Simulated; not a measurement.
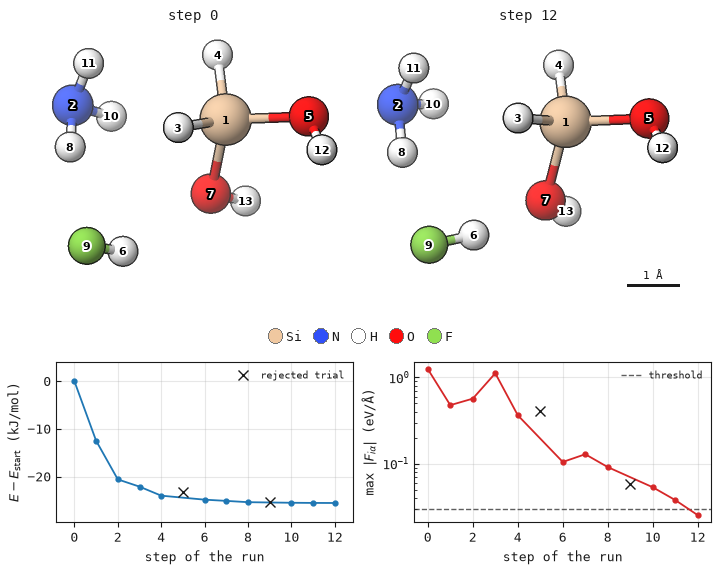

First and last geometry of a relaxation of SiNH$_{8}$O$_{2}$F, with the history of the run. Style: ball-and-stick. Shown at a tilt.

The run was meant to prepare an end point of a later path (reaction) calculation, from a guessed geometry; whether the relaxed structure still is that end point isn't judged here.

Theory: RKS PBE-D4/def2-SVP.

Input
```yaml
crystal:
  periodic: [false, false, false]
  atoms:
    - { symbol: Si, position_ang: [0.253817, -0.638072, 0.917336] }
    - { symbol: "N", position_ang: [-1.661127, -0.048914, -1.483784] }
    - { symbol: H, position_ang: [0.909166, -1.111054, -0.331455] }
    - { symbol: H, position_ang: [-1.111057, -1.175079, 1.199354] }
    - { symbol: O, position_ang: [1.131215, -1.094211, 2.273198] }
    - { symbol: H, position_ang: [1.045086, 1.564305, -1.295887] }
    - { symbol: O, position_ang: [0.249722, 1.091928, 0.759691] }
    - { symbol: H, position_ang: [-0.747797, 0.246076, -1.84198] }
    - { symbol: F, position_ang: [1.194339, 1.192554, -2.124152] }
    - { symbol: H, position_ang: [-1.796425, 0.45275, -0.598748] }
    - { symbol: H, position_ang: [-1.600341, -1.046493, -1.264124] }
    - { symbol: H, position_ang: [2.094508, -0.984095, 2.202263] }
    - { symbol: H, position_ang: [0.038893, 1.550207, 1.588388] }
basis:
  gaussian: { orbitals: def2-SVP }
hamiltonian:
  xc: pbe
  dispersion: d4
relax:
  f_tol: 0.03
  max_steps: 50
```

Launched with:
```bash
dft run input.yaml --threads 2 --pin off --max-ram 3072MiB --backend cpu --events-out ev --progress --plain --runs-dir out
```

Did the run converge, and what did it change?

Answer. It converged. After 10 accepted moves (12 points after the start) the energy has fallen by 25.5 kJ/mol. Largest force component: 1.3 eV/Å at the start, 0.025 eV/Å at the end. The line search rejected the trial steps at points 5, 9 of the run, counted from 0. The largest move after the best rigid fit is that of H6, 0.46 Å. Largest moves by element: H 0.46 Å, F 0.38 Å, O 0.35 Å, N 0.19 Å, Si 0.12 Å. Near-neighbour distances that change, for instance: H6–F9 0.920 → 0.960 Å, Si1–O7 1.737 → 1.707 Å, Si1–O5 1.678 → 1.672 Å, Si1–H3 1.488 → 1.493 Å. Among the angles between lasting bonds that change: Si1–O7–H13 113.2° → 117.1°. Among other motions, groups turn about Si1–O7 by about 20°.

The PBE-D4/def2-SVP relaxation behind this (13 atoms in its input) took 17 s of wall time on 2 threads of Intel Xeon 6975P-C (Granite Rapids), with a peak memory of 0.17 GiB. The host was shared, so the time is rough. The program was a development build.
